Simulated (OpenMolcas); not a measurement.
# How basis sets differ on SnNH4 (SMILES [NH2][SnH2])

SnNH4 has 6 atoms, charge 0, and is taken as a doublet. As SMILES, `[NH2][SnH2]`. Geometry: a GFN2-xTB relaxation, a rough one for these elements and not checked as a minimum. This is one conformer, not always the lowest.

```xyz
6

N    -0.1225   -0.9383    0.0808
Sn    0.7475    0.9383   -0.0274
H    -0.0428   -1.6056   -0.6720
H    -0.1537   -1.4550    0.9474
H    -0.0971    1.3954   -1.5718
H    -0.3313    1.6652    1.2431
```

Quantity: the dipole moment, in D. The values are calculated.

```json
{"level": "UHF/STO-3G", "kind": "Hartree–Fock", "program": "OpenMolcas", "value (D)": "2.87", "CPU time": "2.9 s"}
{"level": "UHF/3-21G", "kind": "Hartree–Fock", "program": "OpenMolcas", "value (D)": "2.58", "CPU time": "3.4 s"}
{"level": "UHF/def2-SVP (core potential)", "kind": "Hartree–Fock", "program": "OpenMolcas", "value (D)": "2.14", "CPU time": "4.7 s"}
{"level": "UHF/def2-TZVP (core potential)", "kind": "Hartree–Fock", "program": "OpenMolcas", "value (D)": "1.98", "CPU time": "21 s"}
```

All-electron rows without a relativistic Hamiltonian named are non-relativistic, while core potentials hold scalar relativity, so basis and relativity change together. The values span 1.98 to 2.87 D. Sets without polarisation functions give poor dipoles. Times are those of the runs behind each value, whatever else they computed, on shared processors: orders of magnitude only.

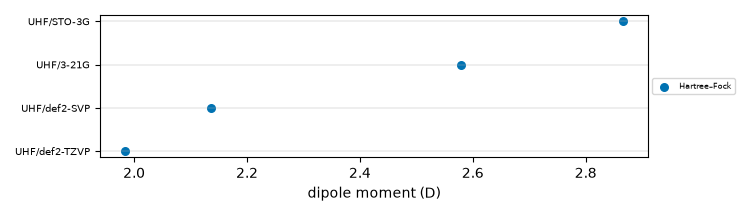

The values of the table, level by level.

Hardware used for the timed runs behind this: one thread of Arm Neoverse V1. The hosts were shared with other jobs.
